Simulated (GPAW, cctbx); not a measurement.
# Spherical atoms fitted to a bonded crystal: ZnNi₃C

ZnNi₃C in the cubic space group Pm3̄m, with a = 3.784 Å. X-ray intensities were simulated from a density by PBE in GPAW (a 550 eV cutoff and 6 × 6 × 6 k-points), with known thermal motion and noise (60,000 counts for the strongest reflection, and 0.5 % on top), and then refined in cctbx with spherical atoms, as is usual. The goodness of fit tells how far the misfit exceeds the noise, for three ranges of the data; d is the spacing of the reflecting planes.

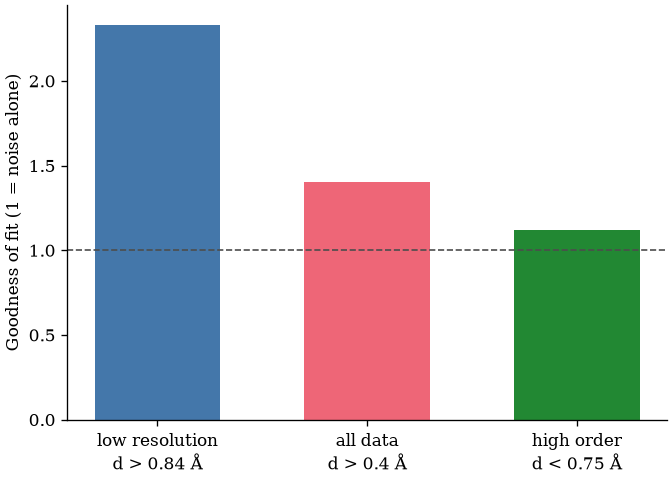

With the low-resolution data alone the goodness of fit is 2.3, with the high-order data 1.1. Electrons moved by bonding scatter mostly to low angles, and spherical atoms can't follow them there. In all three fits the displacement parameters stay within 5 % or three standard uncertainties of the true ones.

The structure is taken as given: this run doesn't tell whether it is the form that the compound takes at room conditions.

Wall times of the underlying runs (ZnNi3C), on shared hosts:

| program | run | level | atoms | k-mesh | cutoff | hardware | runs | wall time |
| --- | --- | --- | --- | --- | --- | --- | --- | --- |
| GPAW | SCF and density | PBE, spin-polarised | 5 | 6×6×6 | 550 eV | 4 MPI ranks of Arm Neoverse N1 | 1 | 52 s |
| cctbx | simulated reflections | – | – | – | – | 1 thread of Arm Neoverse N1 | 1 | 0.73 s |
| cctbx | refinement | – | – | – | – | 1 thread of Arm Neoverse N1 | 3 | 1.3 to 1.4 s each |

Each time is that of one step. Some steps read the files of earlier runs, which need not all be listed here.
